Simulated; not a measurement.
# Stack of 1T-CrSSe under Ta2NS2 MXene, upper layer turned by 180° in a perpendicular field

Aim: how the stack of 1T-CrSSe under Ta2NS2 MXene, upper layer turned by 180° screens a field along its normal, and what the field does to its bands. A positive field points along +c.

Method: plane-wave DFT, PBE+U-D3(BJ), built-in PAW, in the first sound run; inputs show where later runs differ.

## Step 1: The structure

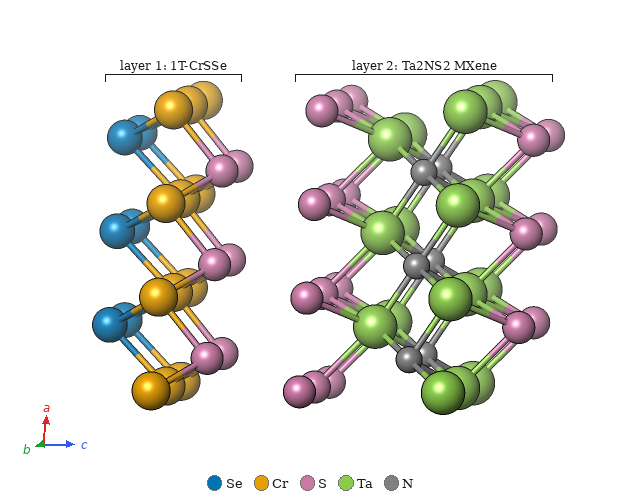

The starting structure, seen from the side, with the c axis across the page (selenium blue, chromium orange, sulfur pink, tantalum green, nitrogen grey). 3×2×1 cells are drawn. Bonds to atoms that aren't drawn are left out. Some periodic images of atoms are drawn too.

The cell holds 8 atoms: 1 Se, 1 Cr, 3 S, 2 Ta and 1 N. Its edges and angles: a = 3.140 Å, b = 3.140 Å, c = 55.593 Å, α = 90.0°, β = 90.0°, γ = 120.0°. Regions: layer 1: 1T-CrSSe, 3 atoms (1 Se, 1 Cr and 1 S); layer 2: Ta2NS2 MXene, 5 atoms (2 S, 2 Ta and 1 N). Vacuum lies along c.

## Step 2: Relaxing the slab

The starting cell is a guess, so the in-plane lattice and the atoms are relaxed first, with the slab cut off from its images along the normal.

Input file input.yaml:

```yaml
crystal:
  lattice:
    - [3.13979, 0.0, 0.0]
    - [-1.569895, 2.7191379025, 0.0]
    - [0.0, 0.0, 55.5926244509]
  atoms:
    - { symbol: Se, position: [0.6666666667, 0.3333333333, 0.3894401499] }
    - { symbol: Cr, position: [0.0, 0.0, 0.4198107555], spin: 3.0 }
    - { symbol: S, position: [0.3333333333, 0.6666666667, 0.4460746653] }
    - { symbol: S, position: [0.0, 0.0, 0.5000386584] }
    - { symbol: Ta, position: [0.6666666667, 0.3333333333, 0.5329093557], spin: 1.0 }
    - { symbol: "N", position: [0.3333333333, 0.6666666667, 0.5552992542] }
    - { symbol: Ta, position: [0.0, 0.0, 0.5776891528], spin: 1.0 }
    - { symbol: S, position: [0.6666666667, 0.3333333333, 0.6105598501] }
  periodic: [true, true, false]
magnetization:
  spin_polarized: true
kpoints:
  mp_grid: { grid: [12, 12, 1] }
hamiltonian:
  xc: pbe
  dispersion: d3bj
  hubbard: { sites: [{ species: Cr, l: d, u_eff: 2.0 }] }
scf:
  occupations: { method: fermi_dirac, width: 0.05 }
  convergence: { dr2_threshold: 1.0e-09 }
relax:
  f_tol: 0.004
  max_steps: 90
  cell: {}
output:
  write_potential: true
  write_density: true
  volumetric_format: npy
```

On the command line:

```
$ dft run input.yaml --threads 4 --pin off --max-ram 12288MiB --backend cpu --events-out ev --progress --plain --runs-dir out
```

Numbers of over 12 decimals in the logs are rounded to 6 here.

Output:

```text
Warning: relax.cell: scf.convergence.dr2_threshold = 1e-9 eV is looser than the 1.60978392881e-10 eV advised for a relaxation that steers and ends on the stress (1e-10 eV for each atom of the cell: 8, times the square of relax.cell.stress_2d_tol = 0.05 N/m over 22.3 Å (the atoms' height at the walk's start and 5 Å past either face), 2.243e-2 GPa, over a crystal's default 0.05). What an SCF threshold leaves in a stress goes as its square root, and in the free energy as the threshold itself, and one threshold admits the most on a small cell: [figures from the program's tests cut] Set scf.convergence.dr2_threshold to 1.60978392881e-10 eV or tighter. [rest of the remark cut]
Se: projections on atomic orbitals take those of the free atom [Ar] 3d10 4s2 4p4, of charge +0.00 (hamiltonian.pseudopotentials.projection_atoms); the dataset's partial waves leave at most 2.3e-6 of an orbital's norm unspanned inside its sphere
Cr: projections on atomic orbitals take those of the free atom [Ne] 3s2 3p6 3d5 4s1, of charge +0.00 (hamiltonian.pseudopotentials.projection_atoms); the dataset's partial waves leave at most 7.0e-7 of an orbital's norm unspanned inside its sphere
S: projections on atomic orbitals take those of the free atom [Ne] 3s2 3p4, of charge +0.00 (hamiltonian.pseudopotentials.projection_atoms); the dataset's partial waves leave at most 1.6e-7 of an orbital's norm unspanned inside its sphere
Ta: projections on atomic orbitals take those of the free atom [Kr 4d10 4f14] 5s2 5p6 5d3 6s2, of charge +0.00 (hamiltonian.pseudopotentials.projection_atoms); the dataset's partial waves leave at most 6.0e-5 of an orbital's norm unspanned inside its sphere
N: projections on atomic orbitals take those of the free atom [He] 2s2 2p3, of charge +0.00 (hamiltonian.pseudopotentials.projection_atoms); the dataset's partial waves leave at most 9.3e-9 of an orbital's norm unspanned inside its sphere
Engine: dft, x86_64-unknown-linux-gnu
Pseudopotentials: kind: paw
Pseudopotential: Se, paw, valence charge 16, recommended cutoff 420 eV (normal), Se.paw
Pseudopotential: Cr, paw, valence charge 14, recommended cutoff 420 eV (normal), Cr.paw
Pseudopotential: S, paw, valence charge 6, recommended cutoff 420 eV (normal), S.paw
Pseudopotential: Ta, paw, valence charge 13, recommended cutoff 420 eV (normal), Ta.paw
Pseudopotential: N, paw, valence charge 5, recommended cutoff 420 eV (normal), N.paw
Functional definition: PBE
  parameter kappa = 0.804
  parameter beta = 0.066725
  exchange = pbe_x(kappa = kappa, mu = beta*pi^2/3)
  correlation = pbe_c(beta = beta)
Crystal: 8 atoms, lattice volume = 474.623 Å³
Basis set: ecut = 420 eV, 9197 PW (Γ), exchange–correlation on 48×48×750 points (8 copies of the dense FFT grid, shifted against one another)
Bands: 51, of which v1, the nominal top of the filled ones, is band 40 counted from 1 (39 counted from 0)
Symmetry: 6 space group operations
Space group: P3m1 (ITA 156), of the structure as read, at distance tolerance 7.8e-5 Å
Magnetic group: BNS 156.49 (UNI 1279), of the structure as read, at distance tolerance 7.8e-5 Å
k-points: 19 of 144 (time reversal used)
Non-local potential: Se, projectors of the file, l = 0: 2, l = 1: 2, l = 2: 3, l = 3: 1
Non-local potential: Cr, projectors of the file, l = 0: 3, l = 1: 2, l = 2: 3, l = 3: 1
Non-local potential: S, projectors of the file, l = 0: 2, l = 1: 2, l = 2: 2
Non-local potential: Ta, projectors of the file, l = 0: 3, l = 1: 2, l = 2: 2, l = 3: 1
Non-local potential: N, projectors of the file, l = 0: 2, l = 1: 2, l = 2: 1
PAW form: soft (Blöchl's): semilocal exchange-correlation on the pseudo side does not see the compensation charge
PAW one-centre angular grid: Se, 590 points (default); XC on 64 Gauss nodes
PAW one-centre angular grid: Cr, 590 points (default); XC on 64 Gauss nodes
PAW one-centre angular grid: S, 110 points (default); XC on 64 Gauss nodes
PAW one-centre angular grid: Ta, 590 points (default); XC on 64 Gauss nodes
PAW one-centre angular grid: N, 110 points (default); XC on 64 Gauss nodes
Starting moments: Σ|m| = 5 μB on 3 of 8 sites
Initial wavefunctions: pseudopotential atomic-orbital guess
Functional: x = pbe(κ = 0.804, μ = 0.219515), c = pbe(β = 0.066725)
SCF iter   1: F=—  HF=-31812.916479 eV  |F-HF|=—  |Δ(HF+E_count)|=         —  Δρ=6.03e-2 (↑6.03e-2 ↓2.76e-2)  dr2=1.45e2  dr2_m=1.95e0  M=1.518 μB ∫|m|=2.458 μB  β_m=0.30  ethr=3.10e-3  ⟨swp⟩=15.8  Hψ=13074  notcnv=0  defer=5
preconditioner: auto → none  [metal: Δε(μ)=0.025 eV  Ē_g=9.347 eV  σ=0.050 eV  W_gap=0.12  n_scr=34 (ndim 8)  ℏωp=11.4 eV  f_vac=0.710  D(μ)=3.60/eV (n_scr^D=20)  sad-step TF]
SCF iter   2: F=—  HF=-31810.894293 eV  |F-HF|=—  |Δ(HF+E_count)|=    2.02e0  Δρ=4.26e-2 (↑4.26e-2 ↓2.95e-2)  dr2=1.09e2  dr2_m=3.55e-1  M=2.173 μB ∫|m|=3.009 μB  β_m=0.30  ethr=3.10e-3  ⟨swp⟩=5.1  Hψ=5706  notcnv=0  defer=105
SCF iter   3: F=—  HF=-31816.881834 eV  |F-HF|=—  |Δ(HF+E_count)|=    5.99e0  Δρ=6.46e-2 (↑6.46e-2 ↓2.75e-2)  dr2=1.16e3  dr2_m=2.14e0  M=1.157 μB ∫|m|=1.591 μB  β_m=0.30  ethr=3.10e-3  ⟨swp⟩=5.5  Hψ=5565  notcnv=0  defer=119
SCF iter   4: F=—  HF=-31874.526757 eV  |F-HF|=—  |Δ(HF+E_count)|=    5.76e1  Δρ=9.64e-2 (↑6.80e-2 ↓9.64e-2)  dr2=9.72e3  dr2_m=1.53e0  M=0.440 μB ∫|m|=0.820 μB  β_m=0.30  ethr=3.10e-3  ⟨swp⟩=26.4  Hψ=20747  notcnv=0  defer=171
SCF iter   5: F=—  HF=-31810.072701 eV  |F-HF|=—  |Δ(HF+E_count)|=    6.45e1  Δρ=1.78e-2 (↑1.78e-2 ↓1.29e-2)  dr2=2.77e1  dr2_m=4.20e-1  M=1.767 μB ∫|m|=2.239 μB  β_m=0.30  ethr=3.10e-3  ⟨swp⟩=12.0  Hψ=11438  notcnv=0  defer=176
SCF iter   6: F=—  HF=-31808.620943 eV  |F-HF|=—  |Δ(HF+E_count)|=    1.45e0  Δρ=2.21e-2 (↑2.21e-2 ↓1.05e-2)  dr2=3.15e1  dr2_m=9.27e-1  M=2.308 μB ∫|m|=2.702 μB  β_m=0.30  ethr=3.10e-3  ⟨swp⟩=8.5  Hψ=5823  notcnv=0  defer=149
SCF iter   7: F=—  HF=-31809.697743 eV  |F-HF|=—  |Δ(HF+E_count)|=    1.08e0  Δρ=1.73e-2 (↑1.73e-2 ↓1.61e-2)  dr2=8.60e1  dr2_m=2.45e-2  M=1.495 μB ∫|m|=2.266 μB  β_m=0.30  ethr=3.10e-3  ⟨swp⟩=9.2  Hψ=6150  notcnv=0  defer=173
SCF iter   8: F=—  HF=-31808.328110 eV  |F-HF|=—  |Δ(HF+E_count)|=    1.37e0  Δρ=1.27e-2 (↑1.27e-2 ↓1.15e-2)  dr2=3.72e0  dr2_m=5.39e-1  M=2.271 μB ∫|m|=2.804 μB  β_m=0.30  ethr=3.10e-3  ⟨swp⟩=8.6  Hψ=5713  notcnv=0  defer=140
SCF iter   9: F=—  HF=-31808.267273 eV  |F-HF|=—  |Δ(HF+E_count)|=   6.08e-2  Δρ=1.58e-2 (↑1.58e-2 ↓7.98e-3)  dr2=2.46e0  dr2_m=5.79e-1  M=2.520 μB ∫|m|=3.020 μB  β_m=0.30  ethr=3.10e-3  ⟨swp⟩=4.9  Hψ=3186  notcnv=0  defer=109
[...]
SCF iter  30: F=—  HF=-31809.479040 eV  |F-HF|=—  |Δ(HF+E_count)|=   2.35e-6  Δρ=2.84e-5 (↑2.84e-5 ↓8.69e-6)  dr2=3.47e-5  dr2_m=1.02e-6  M=2.444 μB ∫|m|=3.552 μB  β_m=0.18  ethr=1.64e-8  ⟨swp⟩=2.9  Hψ=2937  notcnv=0  defer=107  recentre
SCF iter  31: F=—  HF=-31809.479039 eV  |F-HF|=—  |Δ(HF+E_count)|=   4.75e-7  Δρ=1.07e-5 (↑1.07e-5 ↓1.07e-5)  dr2=2.33e-5  dr2_m=2.99e-7  M=2.443 μB ∫|m|=3.552 μB  β_m=0.16  ethr=1.64e-8  ⟨swp⟩=2.5  Hψ=2321  notcnv=0  defer=107
SCF iter  32: F=—  HF=-31809.479041 eV  |F-HF|=—  |Δ(HF+E_count)|=   1.32e-6  Δρ=5.40e-6 (↑5.40e-6 ↓5.08e-6)  dr2=1.68e-6  dr2_m=6.59e-8  M=2.443 μB ∫|m|=3.552 μB  β_m=0.16  ethr=1.64e-8  ⟨swp⟩=1.3  Hψ=1955  notcnv=0  defer=107
SCF iter  33: F=—  HF=-31809.479042 eV  |F-HF|=—  |Δ(HF+E_count)|=   1.24e-6  Δρ=3.00e-6 (↑3.00e-6 ↓2.91e-6)  dr2=1.02e-7  dr2_m=2.44e-8  M=2.443 μB ∫|m|=3.552 μB  β_m=0.27  ethr=2.12e-9  ⟨swp⟩=2.8  Hψ=3053  notcnv=0  defer=111
SCF iter  34: F=—  HF=-31809.479042 eV  |F-HF|=—  |Δ(HF+E_count)|=   1.39e-7  Δρ=2.74e-6 (↑2.74e-6 ↓1.77e-6)  dr2=2.76e-7  dr2_m=1.57e-8  M=2.443 μB ∫|m|=3.553 μB  β_m=0.27  ethr=1.30e-10  ⟨swp⟩=3.2  Hψ=3887  notcnv=0  defer=111
SCF iter  35: F=—  HF=-31809.479042 eV  |F-HF|=—  |Δ(HF+E_count)|=   3.61e-8  Δρ=1.94e-6 (↑1.94e-6 ↓1.61e-6)  dr2=9.95e-7  dr2_m=6.06e-9  M=2.443 μB ∫|m|=3.553 μB  β_m=0.21  ethr=1.30e-10  ⟨swp⟩=2.9  Hψ=2928  notcnv=0  defer=111  recentre
SCF iter  36: F=—  HF=-31809.479042 eV  |F-HF|=—  |Δ(HF+E_count)|=   6.36e-8  Δρ=1.52e-6 (↑1.52e-6 ↓9.71e-7)  dr2=6.83e-7  dr2_m=4.43e-9  M=2.444 μB ∫|m|=3.553 μB  β_m=0.16  ethr=1.30e-10  ⟨swp⟩=2.8  Hψ=2603  notcnv=0  defer=111
SCF iter  37: F=—  HF=-31809.479042 eV  |F-HF|=—  |Δ(HF+E_count)|=   6.40e-9  Δρ=5.45e-7 (↑5.45e-7 ↓3.06e-7)  dr2=1.24e-9  dr2_m=6.78e-10  M=2.443 μB ∫|m|=3.553 μB  β_m=0.24  ethr=1.30e-10  ⟨swp⟩=2.3  Hψ=2209  notcnv=0  defer=111
SCF iter  38: F=—  HF=-31809.479042 eV  |F-HF|=—  |Δ(HF+E_count)|=   1.51e-9  Δρ=5.14e-7 (↑5.14e-7 ↓3.68e-7)  dr2=1.62e-8  dr2_m=4.57e-10  M=2.443 μB ∫|m|=3.553 μB  β_m=0.24  ethr=1.27e-12  ⟨swp⟩=4.5  Hψ=5612  notcnv=0
SCF iter  39: F=—  HF=-31809.479042 eV  |F-HF|=—  |Δ(HF+E_count)|=  1.75e-10  Δρ=4.17e-7 (↑4.17e-7 ↓2.25e-7)  dr2=1.91e-8  dr2_m=3.31e-10  M=2.443 μB ∫|m|=3.553 μB  β_m=0.21  ethr=1.57e-12  ⟨swp⟩=3.3  Hψ=3108  notcnv=0  defer=110
SCF iter  40: F=—  HF=-31809.479042 eV  |F-HF|=—  |Δ(HF+E_count)|=   1.03e-9  Δρ=3.27e-7 (↑3.27e-7 ↓1.66e-7)  dr2=3.21e-9  dr2_m=1.24e-10  M=2.443 μB ∫|m|=3.553 μB  β_m=0.19  ethr=1.57e-12  ⟨swp⟩=3.1  Hψ=3748  notcnv=0  defer=110
SCF iter  41: F=—  HF=-31809.479042 eV  |F-HF|=—  |Δ(HF+E_count)|=   3.26e-9  Δρ=1.55e-7 (↑1.55e-7 ↓1.42e-7)  dr2=1.00e-8  dr2_m=4.54e-11  M=2.444 μB ∫|m|=3.553 μB  β_m=0.13  ethr=1.57e-12  ⟨swp⟩=2.8  Hψ=2887  notcnv=0  defer=110  recentre
SCF iter  42: F=—  HF=-31809.479042 eV  |F-HF|=—  |Δ(HF+E_count)|=  9.53e-10  Δρ=1.80e-7 (↑1.80e-7 ↓1.07e-7)  dr2=1.91e-9  dr2_m=5.24e-11  M=2.443 μB ∫|m|=3.553 μB  β_m=0.12  ethr=1.57e-12  ⟨swp⟩=2.7  Hψ=2597  notcnv=0  defer=110
SCF iter  43: F=-31809.479042 eV  HF=-31809.479042 eV  |F-HF|=6.55e-11  |Δ(HF+E_count)|=  8.80e-10  Δρ=9.54e-8 (↑9.54e-8 ↓6.00e-8)  dr2=1.03e-10  dr2_m=1.89e-11  M=2.443 μB ∫|m|=3.553 μB  ethr=1.27e-12  ⟨swp⟩=1.8  Hψ=4492  notcnv=0
SCF 1 converged in 43 iterations: F = -31809.479042 eV  dr2 = 1.03e-10
a single-point calculation of the run's input, under the relaxation's own `scf.mixing.negative_modes` where the relaxation goes by `scf.lower_state_search: light` itself or types `scf.max_iter`, was made at the relaxed geometry, from the atoms, in 43 SCF iterations in all. It converged -0.0 meV from the relaxation's final energy, with moments (-0.22, 2.60, -0.17, -0.01, 0.00, 0.00, 0.00, 0.00 Bohr magnetons, atom by atom), which does not count as lower, and the relaxation's result stands. No further magnetic order was relaxed to its end, and one can end lower (see `relax.adjacent_minimum`).
SCF converged after 8 iterations
Magnetization: 2.4435 μB (40.7218 up, 38.2782 down)
Absolute magnetization: 3.5394 μB (∫|ρ↑−ρ↓|, with the PAW one-centre terms)
Spin contamination: 0.3853 ħ² per cell (⟨S²⟩ above its minimum at these occupations)
Per-site moments (μB) at R_I (Å): [(-0.217060, 1.051079), (2.597550, 0.954807), (-0.173507, 0.954807), (-0.00536319, 1.019534), (0.00026703, 0.915259), (-0.00121087, 0.913813), (-0.0047536, 0.913813), (-0.00166917, 1.022090)]
Free energy (F): -31809.479042 eV
Harris-Foulkes:  -31809.479042 eV  (|F-HF|=1.86e-7)
Internal energy: -31809.458234 eV  (E = F + TS)
E sigma→0 (E₀):  -31809.468638 eV
Entropy (-TS):   -0.020808 eV (-2.601 meV/atom)
Fermi energy:    -5.380817 eV
--- Per-component energies (eV) ---
  E_band       = -2259.483400
  E_kinetic    = 1647.603920
  E_local      = -566224.221897  (includes V_loc(G=0)·N_el)
  E_nonlocal   = -353.252867
  E_hartree    = 281990.985044
  E_xc         = -1033.834796
  E_vxc        = -1025.279196  (∫ρ·V_xc dr)
  E_hubbard    = 1.359014  (on-site DFT+U / exact-exchange correction)
  E_vhub       = -2.147801  (the Hubbard potential's part of the band-sum identity)
  E_paw        = -21830.470608  (= ΣΔE_a)
  E_vpaw       = -284.154055  (= ΣTr[D̂ρ^β])
  E_aug_tail   = 0.000189  (compensation charges beyond the density's cutoff)
  E_ewald      = 273995.218775
  E_disp       = -2.845011  (pairwise vdW)
  E_smearing   = -0.020808  (= −TS)
  E_closure    = 0.000000  (closes the sum)
  Σ components = -31809.479042   (vs F -31809.479042, Δ=0.00e0)
--- Forces (eV/Å), atoms counted from 1 ---
  atom   1  Se    -0.00000000    -0.00000000     0.00001019
  atom   2  Cr     0.00000000    -0.00000000    -0.00001309
  atom   3  S      0.00000000    -0.00000000     0.00007051
  atom   4  S     -0.00000000    -0.00000000    -0.00051823
  atom   5  Ta     0.00000000     0.00000000    -0.00053034
  atom   6  N      0.00000000     0.00000000    -0.00000808
  atom   7  Ta    -0.00000000    -0.00000000     0.00068324
  atom   8  S      0.00000000     0.00000000     0.00030941
  max |Σ_I F_I| component: 3.62e-6 eV/Å
--- 2D stress c σ (N/m, compression-positive) ---
        0.004698      -0.000000       0.000000
        0.000000       0.004698       0.000000
        0.000000       0.000000       0.000000
  P = ½ c Tr σ = 0.0047 N/m
--- Band table (eV; the first three rows and the last of 38) ---
  k-point 0 ↑: bands = [... 36 lower, -6.7741, -6.5308, -6.5308, -5.9753, -5.5338, -4.6091, -4.0713, -4.0713, ... 7 higher]
  k-point 1 ↑: bands = [... 36 lower, -6.9355, -6.5268, -6.0122, -5.9572, -5.3757, -4.4450, -4.2916, -4.1172, ... 7 higher]
  k-point 2 ↑: bands = [... 36 lower, -7.0839, -6.9514, -6.0728, -5.5742, -5.1324, -4.8807, -4.2981, -4.1256, ... 7 higher]
  k-point 18 ↓: bands = [... 36 lower, -7.2992, -5.5455, -5.5284, -4.8151, -2.8559, -2.8394, -2.4238, -2.3329, ... 7 higher]
  the weakly bound empty levels are not read free of the cell's end (hubbard_term)
--- Relaxed structure (13 steps of the walk, 12 accepted, 2 SCFs on fresh bases) ---
  F+E_penalty+E_count = -31809.47904209 eV   max|allowed force component| = 6.828e-4 eV/Å   (the final SCF, on the basis selected at the relaxed cell)
  cell:  # Å, volume = 523.2378 Å³
    - [3.296671, -1.1611552484891754e-17, 0]
    - [-1.648336, 2.855001, 0]
    - [0, 0, 55.5926244509]
  atoms:
    - { symbol: Se, position: [0.666667, 0.333333, 0.397319] }
    - { symbol: Cr, position: [2.257713004001108e-17, -9.251858538489115e-17, 0.427792] }
    - { symbol: S, position: [0.333333, 0.666667, 0.451487] }
    - { symbol: S, position: [1.8752872220860222e-17, -9.251858538489094e-17, 0.502184] }
    - { symbol: Ta, position: [0.666667, 0.333333, 0.530546] }
    - { symbol: N, position: [0.333333, 0.666667, 0.551059] }
    - { symbol: Ta, position: [1.3258421985000785e-17, -9.251858538489055e-17, 0.571449] }
    - { symbol: S, position: [0.666667, 0.333333, 0.599986] }
```

It took 10 min on 4 threads of Intel Xeon Gold 6455B (Sapphire Rapids), shared host; peak memory 2 GiB.

Relaxation path:

| step | energy less that of the first step (eV) | largest force component (eV/Å) | volume (Å³) |
| --- | --- | --- | --- |
| 1 | 0.0000 | 2.3755 | 474.62 |
| 2 | -0.6419 | 0.9522 | 486.21 |
| 3 | -0.9702 | 0.6766 | 516.84 |
| 4 | -1.0245 | 0.1498 | 520.15 |
| 5 | -1.0350 | 0.1091 | 522.69 |
| 6 | -1.0370 | 0.0221 | 522.65 |
| 7 | -1.0373 | 0.0078 | 522.38 |
| 8 | -1.0373 | 0.0059 | 522.40 |
| 9 | -1.0373 | 0.0063 | 522.40 |
| 10 | -1.0373 | 0.0038 | 522.40 |
| 11* | -1.0521 | 0.0038 | 522.40 |
| 12 | -1.0521 | 0.0093 | 523.34 |
| 13 | -1.0521 | 0.0050 | 523.25 |
| 14 | -1.0521 | 0.0007 | 523.24 |
| 15* | -1.0523 | 0.0007 | 523.24 |
| 15* | -1.0523 | 0.0007 | 523.24 |

Relaxation steps marked * repeat the geometry before them on a plane-wave basis chosen anew for their cell, so energy and pressure can jump there. Relaxation step 9 was tried and not accepted.

The run keeps the 6 symmetry operations that it works with, so distortions that break them were not tested.

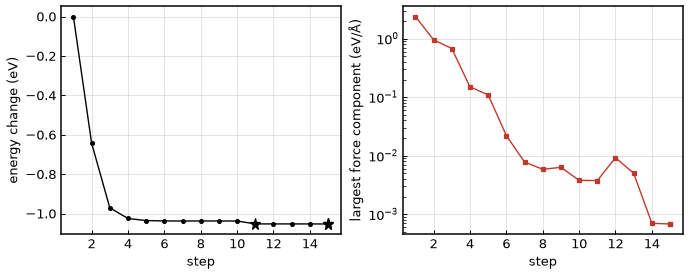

Energy and largest force along the relaxation. Stars mark steps on a basis chosen anew.

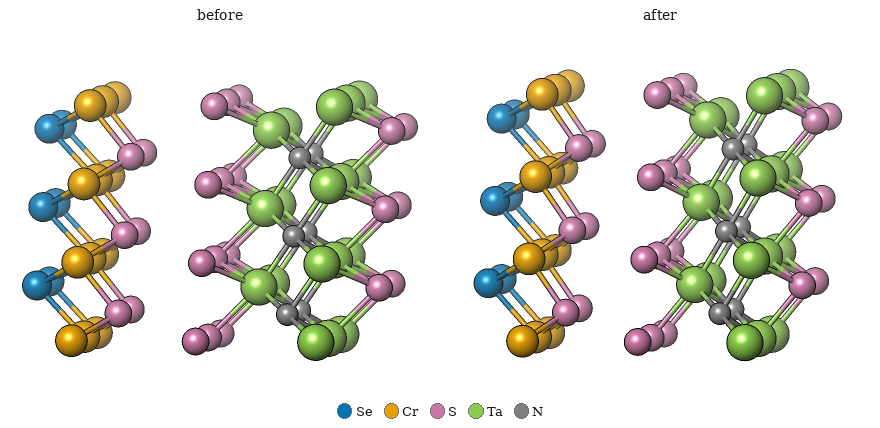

Before and after, at one scale. Bonds to atoms that aren't drawn are left out.

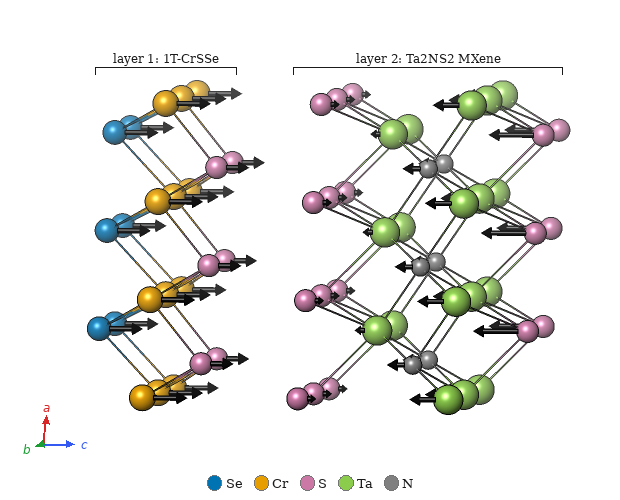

Displacements in the relaxation, exaggerated, measured against the changing cell; the longest in the cell stands for 0.59 Å. Bonds to atoms that aren't drawn are left out. 3×2×1 cells are drawn. Some periodic images of atoms are drawn too.

| cell as run | before | after | change |
| --- | --- | --- | --- |
| a (Å) | 3.140 | 3.297 | +5.0 % |
| b (Å) | 3.140 | 3.297 | +5.0 % |

The atoms that moved most (Å, along periodic axes as changes of fractional coordinates times the final cell, across vacuum about the mean position):

| atom | dx | dy | dz | length |
| --- | --- | --- | --- | --- |
| S8 | 0.000 | 0.000 | -0.588 | 0.588 |
| Cr2 | 0.000 | 0.000 | 0.444 | 0.444 |
| Se1 | 0.000 | 0.000 | 0.438 | 0.438 |
| Ta7 | 0.000 | 0.000 | -0.347 | 0.347 |
| S3 | 0.000 | 0.000 | 0.301 | 0.301 |
| N6 | 0.000 | 0.000 | -0.236 | 0.236 |
| Ta5 | 0.000 | 0.000 | -0.131 | 0.131 |
| S4 | 0.000 | 0.000 | 0.119 | 0.119 |

Final coordinates:

```cif
data_structure
_symmetry_space_group_name_H-M 'P 1'
_symmetry_Int_Tables_number 1
_cell_length_a 3.2967
_cell_length_b 3.2967
_cell_length_c 55.5926
_cell_angle_alpha 90.000
_cell_angle_beta 90.000
_cell_angle_gamma 120.000
_cell_volume 523.24
loop_
_atom_site_label
_atom_site_type_symbol
_atom_site_fract_x
_atom_site_fract_y
_atom_site_fract_z
_atom_site_occupancy
Se1 Se 0.66667 0.33333 0.39732 1
Cr2 Cr 0.00000 0.00000 0.42779 1
S3 S 0.33333 0.66667 0.45149 1
S4 S 0.00000 0.00000 0.50218 1
Ta5 Ta 0.66667 0.33333 0.53055 1
N6 N 0.33333 0.66667 0.55106 1
Ta7 Ta 0.00000 0.00000 0.57145 1
S8 S 0.66667 0.33333 0.59999 1
```

This step gave:

| Property | Result |
| --- | --- |
| energy at zero smearing | -31809.4686 eV |
| total moment | 2.444 μB |
| site moments | -0.2171, 2.598, -0.1735, -0.005363, 2.67e-4, -0.001211, -0.004754, -0.001669 μB |

(Part 1 of 4 ends here.)

[Logs are printed without paths, hosts, clocks, repeated set-up lines and the standing remarks that a program may print on its own settings, such as how far it seeks lower states.]

[Hosts, paths, dates, database ids (printed as entryN), source tags and the programs' standing remarks are cut or masked in the printed files.]

[Maps of the electrostatic potential energy from the program leave out the sawtooth potential of an applied field or a dipole correction, so their vacuum need not be flat; planar profiles and work functions include it.]
